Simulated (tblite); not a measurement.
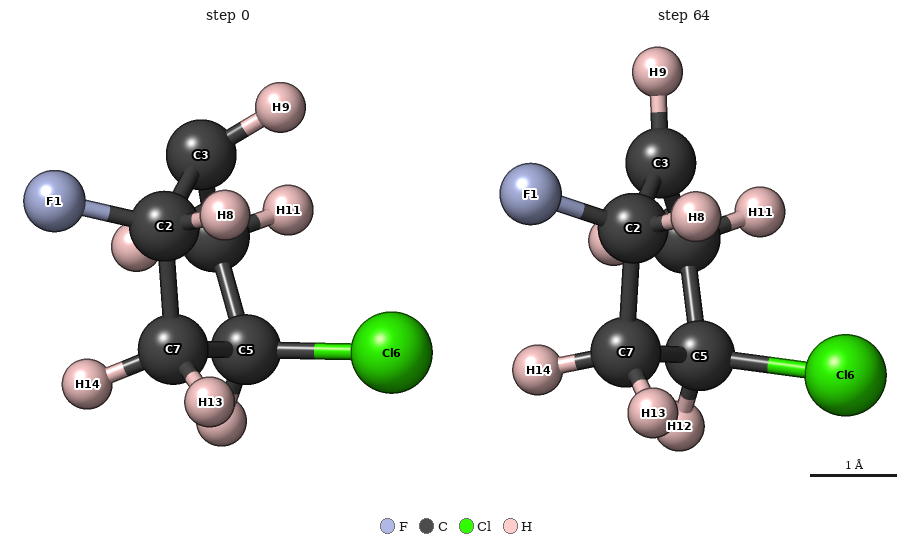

The structure of C₅H₇ClF (multiplicity 2) before (left) and after (right) a relaxation, at one scale.

The picture is a ball-and-stick view, seen from a free direction.

Theory: GFN2-xTB geometry optimisation, gas phase (tblite). 

Q: What changed between the two?

A: An H atom moves most after the best rigid fit: 1.05 Å. By element the largest moves are H 1.05 Å, F 0.40 Å, Cl 0.27 Å, C 0.18 Å. Among the contacts that change: C–C 1.517 → 1.476 Å, C–H 1.107 → 1.071 Å, C–F 1.363 → 1.395 Å, C–H 1.115 → 1.092 Å. Among the angles between lasting bonds that change: C–C–H 112.5° → 124.8°, C–C–H 111.6° → 123.3°, F–C–H 113.9° → 104.0°. Over 64 geometry steps the energy falls by 14.7 kcal/mol.

Cost: the GFN2-xTB geometry optimisation behind this (14 atoms in its input) needed 0.37 s of wall time on one thread of Arm Neoverse V1, with a peak memory of 0.18 GiB. The host was shared with other jobs.
